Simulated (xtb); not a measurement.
# C2H7BrGe (SMILES [H][Ge]([CH3])([CH3])[Br]): GFN2-xTB

Aim: a geometry optimisation of C2H7BrGe. 

The results are computed with xtb 6.7.1 later snapshot.

10 further runs of the same task are left out: 10 set aside as unsound or not needed.

### 1 The molecule

C2H7BrGe: 11 atoms, total charge 0, spin state singlet. As SMILES, `[H][Ge]([CH3])([CH3])[Br]`. Geometry: a GFN2-xTB relaxation, a rough one for these elements and not checked as a minimum. The run starts from this shape.

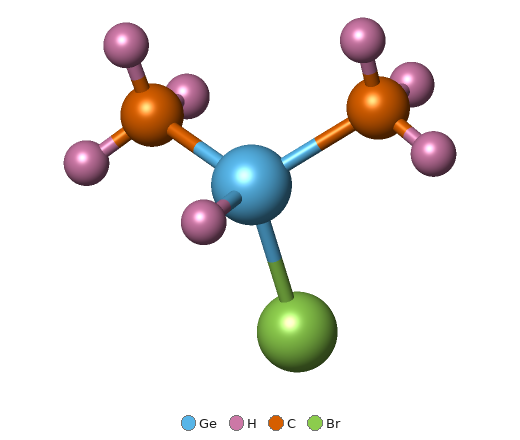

The structure, seen from a chosen angle (germanium blue, hydrogen pink, carbon orange, bromine green).

### 2 A geometry optimisation at GFN2-xTB

mol.coord reads:

```
$coord
     -0.464683654045     -0.789508677607      0.923433568060  ge
     -0.601443133685     -1.028332265238      3.790658325171  h
      3.049110896606     -1.022606395080     -0.336579120057  c
      3.915229071306     -2.801405596190      0.217923216692  h
      4.184155996101      0.513986608637      0.411941397907  h
      3.071523048444     -0.908523628936     -2.390257883255  h
     -2.377596718220      2.165607241560     -0.340075113388  c
     -4.323069763523      2.121841184514      0.321536900105  h
     -2.398723856294      2.165626138821     -2.396834130169  h
     -1.511743105178      3.911317338228      0.300938885347  h
     -2.542777678774     -4.328020845969     -0.502686046412  br
$end
```

The run is started by

```sh
$ xtb mol.coord --opt vtight --gfn 2 -P 1 > run.log 2> xtb.err
```

What it wrote:

```text
* xtb version 6.7.1
   ID    Z sym.   atoms
    1   32 ge     1
    2    1 h      2, 4-6, 8-10
    3    6 c      3, 7
    4   35 br     11

           -------------------------------------------------
          |                Calculation Setup                |
           -------------------------------------------------

          program call               : xtb mol.coord --opt vtight --gfn 2 -P 1
          coordinate file            : mol.coord
          omp threads                :                     1

           -------------------------------------------------
          |                 G F N 2 - x T B                 |
           -------------------------------------------------

      * Hamiltonian:
        H0-scaling (s, p, d)           1.850000    2.230000    2.230000
        zeta-weighting                 0.500000
      * Dispersion:
        s8                             2.700000
        a1                             0.520000
        a2                             5.000000
        s9                             5.000000
      * Repulsion:
        kExp                           1.500000    1.000000
        rExp                           1.000000
      * Coulomb:
        alpha                          2.000000
        third order                    shell-resolved
        anisotropic                    true
        a3                             3.000000
        a5                             4.000000
        cn-shift                       1.200000
        cn-exp                         4.000000
        max-rad                        5.000000

          ...................................................
          :                      SETUP                      :
          :.................................................:
          :  # basis functions                  35          :
          :  # atomic orbitals                  33          :
          :  # shells                           17          :
          :  # electrons                        26          :
          :  max. iterations                   250          :
          :  Hamiltonian                  GFN2-xTB          :
          :  restarted?                      false          :
          :  GBSA solvation                  false          :
          :  PC potential                    false          :
          :  electronic temp.          300.0000000     K    :
          :  accuracy                    1.0000000          :
          :  -> integral cutoff          0.2500000E+02      :
          :  -> integral neglect         0.1000000E-07      :
          :  -> SCF convergence          0.1000000E-05 Eh   :
          :  -> wf. convergence          0.1000000E-03 e    :
          :  Broyden damping             0.4000000          :
          :  net charge                          0          :
          :  unpaired electrons                  0          :
          ...................................................

 iter      E             dE          RMSdq      gap      omega  full diag
   1    -13.8291513 -0.138292E+02  0.524E+00    6.26       0.0  T
   2    -13.6433637  0.185788E+00  0.886E+00    7.25       1.0  T
   3    -13.9983063 -0.354943E+00  0.378E+00    6.79       1.0  T
[... 10 lines of this table left out ...]
  14    -14.0279514 -0.110014E-08  0.474E-04    6.53      63.6  T

   *** convergence criteria satisfied after 14 iterations ***

         #    Occupation            Energy/Eh            Energy/eV
      -------------------------------------------------------------
         1        2.0000           -0.8266982             -22.4956
       ...           ...                  ...                  ...
         7        2.0000           -0.4952427             -13.4762
         8        2.0000           -0.4936838             -13.4338
         9        2.0000           -0.4522090             -12.3052
[... 8 lines of this table left out ...]
        18                          0.0513241               1.3966
       ...                                ...                  ...
        33                          1.6179693              44.0272
      -------------------------------------------------------------
                  HL-Gap            0.2399673 Eh            6.5298 eV
             Fermi-level           -0.2898059 Eh           -7.8860 eV

 SCC (total)                   0 d,  0 h,  0 min,  0.005 sec
 SCC setup                      ...        0 min,  0.000 sec (  0.936%)
 Dispersion                     ...        0 min,  0.000 sec (  0.675%)
 classical contributions        ...        0 min,  0.000 sec (  0.112%)
 integral evaluation            ...        0 min,  0.001 sec ( 12.088%)
 iterations                     ...        0 min,  0.003 sec ( 62.975%)
 molecular gradient             ...        0 min,  0.001 sec ( 22.186%)
 printout                       ...        0 min,  0.000 sec (  0.845%)

[... 3 lines left out ...]
         :: total energy             -13.902889714359 Eh    ::
[... 32 lines left out ...]
          :   energy convergence         0.1000000E-06 Eh   :
          :   grad. convergence          0.2000000E-03 Eh/α :
[... 26 lines left out ...]
 * total energy  :   -13.9028897 Eh     change       -0.2326583E-09 Eh
[... 16 lines left out ...]
 * total energy  :   -13.9028891 Eh     change        0.5771607E-06 Eh
[... 16 lines left out ...]
 * total energy  :   -13.9028920 Eh     change       -0.2885445E-05 Eh
[... 17 lines left out ...]
 * total energy  :   -13.9028928 Eh     change       -0.8142845E-06 Eh
[... 17 lines left out ...]
 * total energy  :   -13.9028939 Eh     change       -0.1077638E-05 Eh
[... 17 lines left out ...]
 * total energy  :   -13.9028952 Eh     change       -0.1235684E-05 Eh
[... 17 lines left out ...]
 * total energy  :   -13.9028961 Eh     change       -0.9663398E-06 Eh
[... 17 lines left out ...]
 * total energy  :   -13.9028965 Eh     change       -0.4300183E-06 Eh
[... 16 lines left out ...]
 * total energy  :   -13.9028967 Eh     change       -0.1802437E-06 Eh
[... 16 lines left out ...]
 * total energy  :   -13.9028968 Eh     change       -0.9927050E-07 Eh
[... 4 lines left out ...]
   *** GEOMETRY OPTIMIZATION CONVERGED AFTER 10 ITERATIONS ***
[... 2 lines left out ...]
 total energy gain   :        -0.0000071 Eh       -0.0045 kcal/mol
[... 15 lines left out ...]
 final structure:
[... 36 lines left out ...]
          |                Final Singlepoint                |
[... 18 lines left out ...]
          :  -> SCF convergence          0.1000000E-05 Eh   :
          :  -> wf. convergence          0.1000000E-03 e    :
[... 10 lines left out ...]
   *** convergence criteria satisfied after 3 iterations ***
[... 16 lines left out ...]
 SCC (total)                   0 d,  0 h,  0 min,  0.003 sec
 SCC setup                      ...        0 min,  0.000 sec (  1.241%)
 Dispersion                     ...        0 min,  0.000 sec (  0.680%)
 classical contributions        ...        0 min,  0.000 sec (  0.204%)
 integral evaluation            ...        0 min,  0.001 sec ( 23.173%)
 iterations                     ...        0 min,  0.001 sec ( 31.513%)
 molecular gradient             ...        0 min,  0.001 sec ( 40.372%)
 printout                       ...        0 min,  0.000 sec (  2.464%)

         :::::::::::::::::::::::::::::::::::::::::::::::::::::
         ::                     SUMMARY                     ::
         :::::::::::::::::::::::::::::::::::::::::::::::::::::
         :: total energy             -13.902896826470 Eh    ::
         :: gradient norm              0.000061873542 Eh/a0 ::
         :: HOMO-LUMO gap              6.530148872720 eV    ::
         ::.................................................::
         :: SCC energy               -14.027897629608 Eh    ::
         :: -> isotropic ES            0.001709062745 Eh    ::
         :: -> anisotropic ES          0.000658829126 Eh    ::
         :: -> anisotropic XC         -0.007060102165 Eh    ::
         :: -> dispersion             -0.006561131535 Eh    ::
         :: repulsion energy           0.125000803138 Eh    ::
         :: add. restraining           0.000000000000 Eh    ::
         :: total charge               0.000000000000 e     ::
         :::::::::::::::::::::::::::::::::::::::::::::::::::::

           -------------------------------------------------
          |                Property Printout                |
           -------------------------------------------------

    * Orbital Energies and Occupations

         #    Occupation            Energy/Eh            Energy/eV
      -------------------------------------------------------------
         1        2.0000           -0.8267950             -22.4982
         2        2.0000           -0.6543640             -17.8061
         3        2.0000           -0.6034744             -16.4214
[... 20 lines of this table left out ...]
        24                          0.1651459               4.4938
       ...                                ...                  ...
        33                          1.6228626              44.1603
      -------------------------------------------------------------
                  HL-Gap            0.2399786 Eh            6.5301 eV
             Fermi-level           -0.2898945 Eh           -7.8884 eV

     #   Z          covCN         q      C6AA      α(0)
     1  32          3.543     0.216   168.763    23.395
     2   1          0.932    -0.035     3.745     3.026
     3   6          3.660    -0.143    23.576     6.967
[... 7 lines of this table left out ...]
    11  35          0.841    -0.199   190.338    22.244

 Mol. C6AA /au·bohr⁶  :       2246.966356
 Mol. C8AA /au·bohr⁸  :     104956.685960
 Mol. α(0) /au        :         76.862300

Wiberg/Mayer (AO) data.
largest (>0.10) Wiberg bond orders for each atom

 ---------------------------------------------------------------------------
     #   Z sym  total        # sym  WBO       # sym  WBO       # sym  WBO
 ---------------------------------------------------------------------------
     1  32      3.796 --    11      1.071     7      0.885     3      0.885
                             2      0.807
     2   1      0.999 --     1      0.807
     3   6      3.990 --     5      0.971     4      0.966     6      0.965
                             1      0.885
     4   1      0.997 --     3      0.966
     5   1      0.998 --     3      0.971
     6   1      0.997 --     3      0.965
     7   6      3.990 --    10      0.971     8      0.966     9      0.964
                             1      0.885
     8   1      0.997 --     7      0.966
     9   1      0.997 --     7      0.964
    10   1      0.998 --     7      0.971
    11  35      1.233 --     1      1.071
 ---------------------------------------------------------------------------

Topologies differ in total number of bonds
Writing topology from bond orders to xtbtopo.mol

molecular dipole:
                 x           y           z       tot (Debye)
 q only:        0.462       0.784       0.066
   full:        1.159       1.968       0.417       5.902
molecular quadrupole (traceless):
                xx          xy          yy          xz          yz          zz
 q only:        1.425      -3.982      -2.984      -0.458      -0.773       1.559
  q+dip:        3.071     -11.643      -9.823      -2.403      -4.072       6.752
   full:        3.284     -11.441      -9.387      -2.270      -3.844       6.103

           -------------------------------------------------
          |                Geometry Summary                 |
           -------------------------------------------------

      molecular mass/u    :      183.6081350
   center of mass at/Å    :       -0.6547541      -1.1115886       0.0480904
  moments of inertia/u·Å² :        0.1127624E+03   0.3142081E+03   0.3841661E+03
rotational constants/cm⁻¹ :        0.1494970E+00   0.5365118E-01   0.4388110E-01

 * 10 selected distances

     #   Z          #   Z                                           value/Å
     1  32          2   1                                         1.5245247
     1  32          3   6                                         1.9791809
     3   6          4   1                                         1.0875187
     3   6          5   1                                         1.0859648 (min)
     3   6          6   1                                         1.0882809
     1  32          7   6                                         1.9791307
     7   6          8   1                                         1.0875434
     7   6          9   1                                         1.0883274
     7   6         10   1                                         1.0859895
     1  32         11  35                                         2.2981161 (max)

 * 4 distinct bonds (by element types)

   Z      Z             #   av. dist./Å        max./Å        min./Å
   1 H    6 C           6     1.0872708     1.0883274     1.0859648
   1 H   32 Ge          1     1.5245247     1.5245247     1.5245247
   6 C   32 Ge          2     1.9791558     1.9791809     1.9791307
  32 Ge  35 Br          1     2.2981161     2.2981161     2.2981161

optimized geometry written to: xtbopt.coord

           -------------------------------------------------
          | TOTAL ENERGY              -13.902896826470 Eh   |
          | GRADIENT NORM               0.000061873542 Eh/α |
          | HOMO-LUMO GAP               6.530148872720 eV   |
           -------------------------------------------------

------------------------------------------------------------------------
------------------------------------------------------------------------
 total:
 * wall-time:     0 d,  0 h,  0 min,  0.049 sec
 *  cpu-time:     0 d,  0 h,  0 min,  0.049 sec
 * ratio c/w:     1.000 speedup
 SCF:
 * wall-time:     0 d,  0 h,  0 min,  0.005 sec
 *  cpu-time:     0 d,  0 h,  0 min,  0.005 sec
 * ratio c/w:     0.999 speedup
 ANC optimizer:
 * wall-time:     0 d,  0 h,  0 min,  0.038 sec
 *  cpu-time:     0 d,  0 h,  0 min,  0.038 sec
 * ratio c/w:     1.000 speedup
```

Standard error:

```text
normal termination of xtb
```

It took 0.062 s on 1 thread of Arm Neoverse V2, shared host.

Steps, from the record of the run:

| step | energy from the first frame kept (eV) |
| --- | --- |
| 0 | 0.0000 |
| 1 | 0.0000 |
| 2 | -0.0001 |
| 3 | -0.0001 |
| 4 | -0.0001 |
| 5 | -0.0001 |
| 6 | -0.0002 |
| 7 | -0.0002 |
| 8 | -0.0002 |
| 9 | -0.0002 |

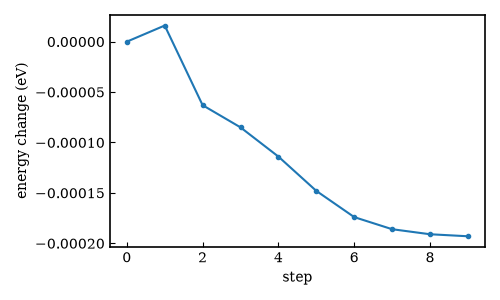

Energy along the run.

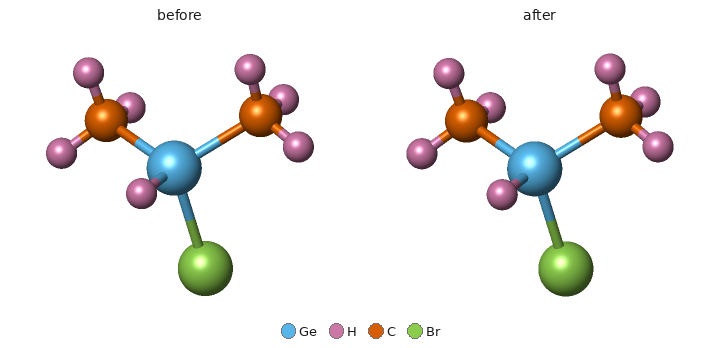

Before and after, at one scale.

After the run. Bond lengths: Ge1–C3 1.979 Å, Ge1–C7 1.979 Å, Ge1–Br11 2.298 Å, Ge1–H2 1.525 Å, C3–H4 1.088 Å, C3–H5 1.086 Å, C3–H6 1.088 Å, C7–H8 1.088 Å, C7–H9 1.088 Å, C7–H10 1.086 Å. Some angles: C3–Ge1–C7 114.6°, C3–Ge1–Br11 106.8°, C7–Ge1–Br11 106.8°, Ge1–C3–H4 111.1°, Ge1–C3–H5 110.5°, Ge1–C3–H6 110.1°, H2–Ge1–C3 112.0°, H2–Ge1–C7 112.1°, H2–Ge1–Br11 103.6°, Ge1–C7–H8 111.1°.

### 3 What came out

At GFN2-xTB:

```
                      quantity          value
       total energy at the end   -13.90290 Eh
                 dipole moment         5.90 D
                   HOMO energy      -11.15 eV
                   LUMO energy       -4.62 eV
                 HOMO–LUMO gap        6.53 eV
             dispersion energy  -17.23 kJ/mol
mean polarisability (D4 model)     76.9 bohr³
```

At the final geometry: Bond lengths: Ge1–C3 1.979 Å, Ge1–C7 1.979 Å, Ge1–Br11 2.298 Å, Ge1–H2 1.525 Å, C3–H4 1.088 Å, C3–H5 1.086 Å, C3–H6 1.088 Å, C7–H8 1.088 Å, C7–H9 1.088 Å, C7–H10 1.086 Å. Some angles: C3–Ge1–C7 114.6°, C3–Ge1–Br11 106.8°, C7–Ge1–Br11 106.8°, Ge1–C3–H4 111.1°, Ge1–C3–H5 110.5°, Ge1–C3–H6 110.1°, H2–Ge1–C3 112.0°, H2–Ge1–C7 112.1°, H2–Ge1–Br11 103.6°, Ge1–C7–H8 111.1°. The optimisation took 10 steps and changed the energy by -0.000 eV.
